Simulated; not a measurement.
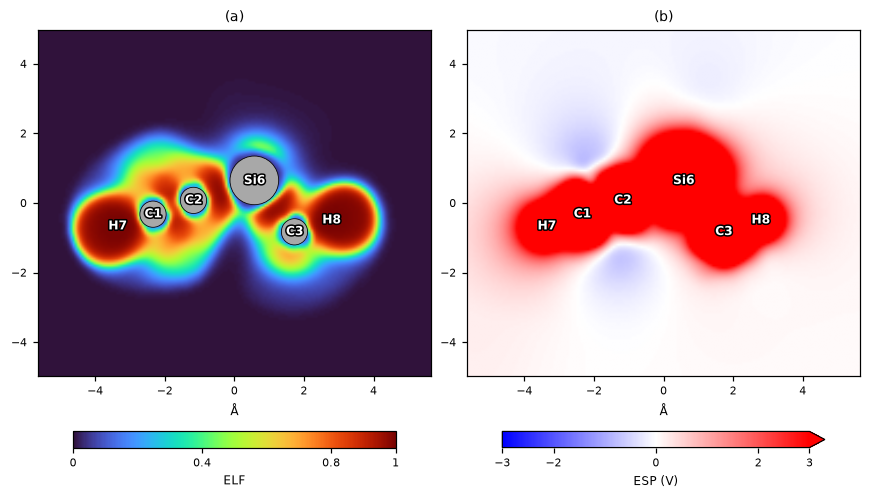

C₄H₇ClSi. (a) ELF; (b) molecular electrostatic potential on the plane of atoms C2, Si6 and C3. Grey discs cover the atomic cores in the ELF map.

Geometry: PBE-D3(BJ)/def2-SVP.

All numbers below come from an electronic-structure code, isolated molecule in a Gaussian basis; Kohn-Sham density functional theory, functional PBE0.

```xyz
13

C     0.7747   -0.8322    0.9822
C    -0.0542   -0.2404    0.2943
C    -2.9186    0.7768    0.2332
C    -1.5359   -0.3014   -2.3597
Cl   -0.6035    2.5373   -1.1532
Si   -1.3213    0.6110   -0.7354
H     1.5087   -1.3480    1.5880
H    -3.6794    1.3177   -0.3647
H    -3.3167   -0.2262    0.4900
H    -2.7481    1.3365    1.1737
H    -0.5731   -0.3603   -2.9043
H    -1.8968   -1.3338   -2.1743
H    -2.2721    0.2212   -3.0030
```

**Describe what can be read from this map.**

- The section cuts through C, Si and H sites.
- C–C (1.23 Å): the ELF peaks at about 0.85 between the atoms; a short, multiple covalent bond.
- C–Si (1.84 Å): the ELF peaks at about 0.95 between the atoms; localised, covalent bonding.
- C–H (1.08 Å): the ELF climbs to about 1 towards the hydrogen, as it does in any bond to H (an ordinary covalent bond to hydrogen).
- Outside the dense part of the molecule the potential is most negative (−0.8 V) near C1.

Timing: the run behind this (13 atoms in its input) took 4.2 s of wall time on 2 threads of Intel Xeon 6975P-C (Granite Rapids). Command: `dft run input.yaml --threads 2 --pin off --max-ram 5220MiB --events-out events.jsonl --progress --plain --runs-dir runs`. The host was shared, and the program was a development build.
